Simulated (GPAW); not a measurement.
# AlF2 (SMILES [F][Al][F]) at UPBE/real-space grid (scalar-relativistic datasets)

Aim: energy and one-electron properties of AlF2. Input form: an ASE script.

The calculation is run with GPAW 26.7.0.

2 further runs of the same task are left out: 2 for a known fault of the program.

### 1 Starting point

The species is AlF2 (3 atoms), meant as a doublet with charge 0. SMILES: `[F][Al][F]`. Geometry: relaxed at PBE0-D4/def2-TZVP.

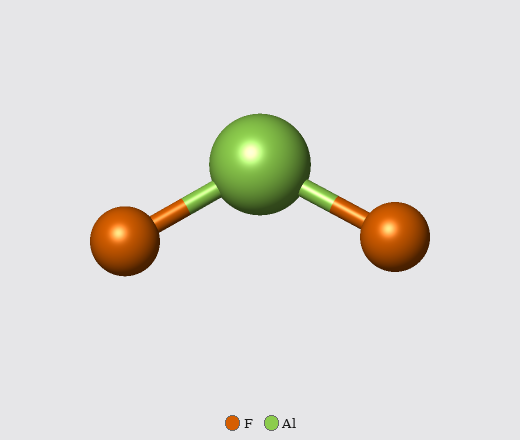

The structure, seen from a chosen angle (fluorine orange, aluminium green).

### 2 Energy and one-electron properties at UPBE/real-space grid (scalar-relativistic datasets)

molecule.xyz reads:

```xyz
3

F      0.533000    -1.361200     0.136400
Al     0.388700     0.275400     0.245200
F     -0.932500     1.021000    -0.394800
```

calc.py reads:

```python
import numpy as np
from ase.io import read
from ase.units import Debye
from gpaw import GPAW

# Atomic positions
molecule = read('molecule.xyz')
molecule.center(vacuum=4.5)
molecule.set_initial_magnetic_moments([0.333333, 0.333333, 0.333333])

# GPAW settings
calc = GPAW(mode='fd',
            h=0.18,
            xc='PBE',
            occupations={'name': 'fermi-dirac', 'width': 0.0, 'fixmagmom': True},
            maxiter=150,
            symmetry='off',
            txt='-')
molecule.calc = calc

energy = molecule.get_potential_energy()
print(f'Energy: {energy:.5f} eV')
forces = molecule.get_forces()
print('Forces (eV/Ang)')
for symbol, f in zip(molecule.symbols, forces):
    print(f'{symbol:2} {f[0]:9.4f} {f[1]:9.4f} {f[2]:9.4f}')
dipole = molecule.get_dipole_moment() / Debye
print(f'Dipole                  {np.linalg.norm(dipole):.3f} D')
print('Moments:', molecule.get_magnetic_moments().round(3))
```

Run with:

```
$ OMP_NUM_THREADS=1 python calc.py
```

Standard output:

```text
__  _  _
 | _ |_)|_||  |
 |__||  | ||/\| - 26.7.0

units:  Angstrom and eV
cores:  1
OpenMP: False

Versions:
  Python: 3.12.14
  ASE:    3.29.0
  Numpy:  2.5.5
  Scipy:  1.18.1
  Libxc:  7.0.0

        _gpaw.cpython-312-x86_64-linux-gnu.so

Input parameters:
  mode=FD(),
  h=0.18,
  maxiter=150,
  occupations=Occupations(name='fermi-dirac', width=0.0, fixmagmom=True),
  symmetry=Symmetry(point_group=False, time_reversal=False),
  xc=XC(name='PBE')

Diagonalizing LCAO Hamiltonian
Converting LCAO to fd mode
        .-------------------------.
       /|                         |
      / |                         |
     /  |                         |
    /   |                         |
   /    |                         |
  /     |                         |
 *      |                         |
 |      |                         |
 |      |       F  Al             |
 |      |          F              |
 |      |                         |
 |      .-------------------------.
 |     /                         /
 |    /                         /
 |   /                         /
 |  /                         /
 | /                         /
 |/                         /
 *-------------------------*

Atoms  # Å, Bohr magnetons
|   | symbol |        x |        y |        z |    initial magnetic moments |
|---|--------|----------|----------|----------|-----------------------------|
| 0 |      F | 5.965500 | 4.500000 | 5.031200 | ( 0.0000,  0.0000,  0.3333) |
| 1 |     Al | 5.821200 | 6.136600 | 5.140000 | ( 0.0000,  0.0000,  0.3333) |
| 2 |      F | 4.500000 | 6.882200 | 4.500000 | ( 0.0000,  0.0000,  0.3333) |

Unit cell  # Å
| periodic |         x |         y |        z |   lengths |    angles |
|----------|-----------|-----------|----------|-----------|-----------|
|       no | 10.465500 |  0.000000 | 0.000000 | 10.465500 | 90.000000 |
|       no |  0.000000 | 11.382200 | 0.000000 | 11.382200 | 90.000000 |
|       no |  0.000000 |  0.000000 | 9.640000 |  9.640000 | 90.000000 |

Number of symmetries: 1
Symmetry operations  # r_c * U_cc + t_c -> r_c
|   | kind |            matrix            |
|---|------|------------------------------|
| 0 |  E   |  1, 0, 0,  0, 1, 0,  0, 0, 1 |

BZ-sampling:
  Number of BZ points: 1
  Number of IBZ points: 1

  Monkhorst-Pack size: [1, 1, 1]
  Monkhorst-Pack shift: [0, 0, 0]

K-points  # in reciprocal-cell coordinates
|   |                                coordinates |     weight |
|---|--------------------------------------------|------------|
| 0 | (  0.00000000,   0.00000000,   0.00000000) | 1.00000000 |

Uniform wave function grid shape: (np.int64(59), np.int64(63), np.int64(51))
Spin-components: 2 (collinear spins)
Bands:           12
Projectors:      15
Spin-degeneracy: 1
Datatype:        float64

  Storage: CPU
  Wave functions: 36_396_864 bytes (36_396_864 per core)

Parallelization:
  kpt:    1
  domain: 1
  band:   1

Density:
  Valence electrons: 17.0
  Components: 2
  Grid points: [60 64 52]
  Charge: 0.0  # |e|

Potential:
  Grid points: [60 64 52]

species:
  F:
    name:    Fluorine
    Z:       9.0
    valence: 7
    core:    2
    charge:  0.0  # [|e|]
    file:    F.PBE.gz
    compensation charges:
      type: gauss
      rc: 0.20  # [Å]
      lmax: 2
    cutoffs:
      filter: 1.14  # [Å]
      core: 0.74  # [Å]
    projectors
    | kind |    occ | energy [eV] | rcut [Å] |
    |------|--------|-------------|----------|
    |   2s |  2.000 |     -29.898 |    0.635 |
    |   2p |  5.000 |     -11.110 |    0.635 |
    |    s |        |      -2.687 |    0.635 |
    |    p |        |      16.102 |    0.635 |
    |    d |        |       0.000 |    0.635 |

    Using partial waves for F as LCAO basis

  Al:
    name:    Aluminium
    Z:       13.0
    valence: 3
    core:    10
    charge:  0.0  # [|e|]
    file:    Al.PBE.gz
    compensation charges:
      type: gauss
      rc: 0.34  # [Å]
      lmax: 2
    cutoffs:
      filter: 1.91  # [Å]
      core: 2.36  # [Å]
    projectors
    | kind |    occ | energy [eV] | rcut [Å] |
    |------|--------|-------------|----------|
    |   3s |  2.000 |      -7.753 |    1.085 |
    |   3p |  1.000 |      -2.712 |    1.085 |
    |    s |        |      19.459 |    1.085 |
    |    p |        |      24.499 |    1.085 |
    |    d |        |       0.000 |    1.085 |

    Using partial waves for Al as LCAO basis

Reference energy: -12031.584835  # eV

eigensolver:
  PPCG
  Converge bands: occupied
  niter=2

density mixing:
  MSR1-Mixer
  Pratt-step length: 0.05
  Maximum mixing coefficient: 0.75
  Old densities: 10
  SVD Regularization: 0.005
  Good broyden scale: 1.0
  Trust region scale: 1.0
  Backstep threshold: 4.0
  History deletion threshold: 6.0
  Fourier metric: weight=20.0, sigma=0.015

occupation numbers:
  Fixed magnetic moment: 1.000
  # Zero width

FastPoissonSolver using
    Stencil: 6*3+1=19 point O(h^6) finite-difference Laplacian
    FFT axes: []
    FST axes: [np.int64(2), np.int64(0), np.int64(1)]

xc functional:
  name: PBE with 2 nearest neighbor stencil
interpolation: tri-quintic # 5. degree polynomial

Initialization done in: 1.930 s

convergence criteria:
- Maximum [total energy] change in last 3 cyles: 0.0005 eV / valence electron
- Maximum integral of absolute [dens]ity change: 0.0001 electrons / valence electron
- Maximum integral of absolute [eigenst]ate change: 4e-08 eV^2 / valence electron
maximum number of iterations: 150

SCF iterations
|iter     |     time |      energy | eigst |  dens |  magmom |
|---------|----------|-------------|-------|-------|---------|
|iter:   1| 00:00:03 |  -15.258367 | +0.85 |       |  +0.9849|
|iter:   2| 00:00:05 |  -14.826251 | -0.27 | -0.68 |  +0.9857|
|iter:   3| 00:00:06 |  -13.651981 | +0.43 | -0.72 |  +0.9930|
|iter:   4| 00:00:08 |  -13.718138 | -0.71 | -1.12 |  +0.9961|
|iter:   5| 00:00:09 |  -13.758279 | -1.42 | -1.37 |  +0.9998|
|iter:   6| 00:00:11 |  -13.759119 | -2.40 | -2.23 |  +1.0000|
|iter:   7| 00:00:13 |  -13.759249c| -3.14 | -2.66 |  +1.0000|
|iter:   8| 00:00:15 |  -13.759255c| -3.81 | -3.05 |  +1.0000|
|iter:   9| 00:00:16 |  -13.759261c| -4.48 | -3.38 |  +1.0000|
|iter:  10| 00:00:18 |  -13.759261c| -5.36 | -3.98 |  +1.0000|
|iter:  11| 00:00:20 |  -13.759261c| -6.04 | -4.33c|  +1.0000|
|iter:  12| 00:00:21 |  -13.759261c| -6.78 | -4.92c|  +1.0000|
|iter:  13| 00:00:23 |  -13.759261c| -7.39 | -5.44c|  +1.0000|
|iter:  14| 00:00:24 |  -13.759261c| -7.72c| -5.70c|  +1.0000|

Converged in 14 steps
SCF loop duration: 22.270 s (1.591 s/step)
Energy contributions relative to reference atoms: (reference = -12031.584835)

Energy contributions:
  Kinetic:          19.305157
  Coulomb:         -18.584668
  Zero:              0.424312
  External:          0.000000
  Xc:              -14.904063
  Entropy:           0.000000
  Spinorbit:         0.000000
  ----------------------------
  Free energy:     -13.759261
  Extrapolated:    -13.759261

dipole moment: (0.266933, 0.200453, 0.171958)  # |e|*Ang

Total magnetic moment: (0.000000, 0.000000, 0.999999)

Local magnetic moments
|        x |        y |        z |
|----------|----------|----------|
| 0.000000 | 0.000000 | 0.042689 |  # F    0
| 0.000000 | 0.000000 | 0.251157 |  # Al   1
| 0.000000 | 0.000000 | 0.042755 |  # F    2

Fermi levels: -5.950, -4.234
Eigenvalues  # (at kpt = [0.000, 0.000, 0.000])
| band index |      eig [eV] | occ [0-1] |      eig [eV] | occ [0-1] |
|------------|---------------|-----------|---------------|-----------|
|          0 |       -29.008 |     1.000 |       -28.904 |     1.000 |
|          1 |       -28.811 |     1.000 |       -28.708 |     1.000 |
|          2 |       -11.810 |     1.000 |       -11.583 |     1.000 |
|          3 |       -10.846 |     1.000 |       -10.671 |     1.000 |
|          4 |       -10.176 |     1.000 |       -10.092 |     1.000 |
|          5 |       -10.154 |     1.000 |       -10.070 |     1.000 |
|          6 |        -9.794 |     1.000 |        -9.759 |     1.000 |
|          7 |        -9.589 |     1.000 |        -9.535 |     1.000 |
|          8 |        -5.950 |     1.000 |        -4.234 |     0.000 |
|          9 |        -2.242 |     0.000 |        -1.053 |     0.000 |
|         10 |        -0.499 |     0.000 |         0.110 |     0.000 |
|         11 |        -0.181 |     0.000 |         0.465 |     0.000 |

Gap: 3.585 eV
Transition (v -> c):
  (s=1, k=0, n=7, [0.00, 0.00, 0.00]) -> (s=0, k=0, n=8, [0.00, 0.00, 0.00])
No difference between direct/indirect transitions
vacuum-level: 0.000  # V
Energy: -13.75926 eV

Forces  # eV/Ang
|        x |        y |        z |
|----------|----------|----------|
|  0.13429 | -0.72491 |  0.05059 |  # F    0
|  0.58686 |  0.44199 |  0.36949 |  # Al   1
| -0.72204 |  0.26844 | -0.15838 |  # F    2

Force computation time: 0.052  # s
Forces (eV/Ang)
F     0.1343   -0.7249    0.0506
Al    0.5869    0.4420    0.3695
F    -0.7220    0.2684   -0.1584
Dipole                  1.804 D
Moments: [0.043 0.251 0.043]
```

It took 25 s on 1 thread of Intel Xeon 6975P-C (Granite Rapids), shared host; peak memory 0.68 GiB.

### 3 What came out

At UPBE/real-space grid (scalar-relativistic datasets):

| quantity | value |
| --- | --- |
| energy as printed (from the program's reference atoms) | -13.7593 eV |
| dipole moment | 1.80 D |
| HOMO energy (highest over α and β) | -5.95 eV |
| LUMO energy (lowest over α and β) | -4.23 eV |
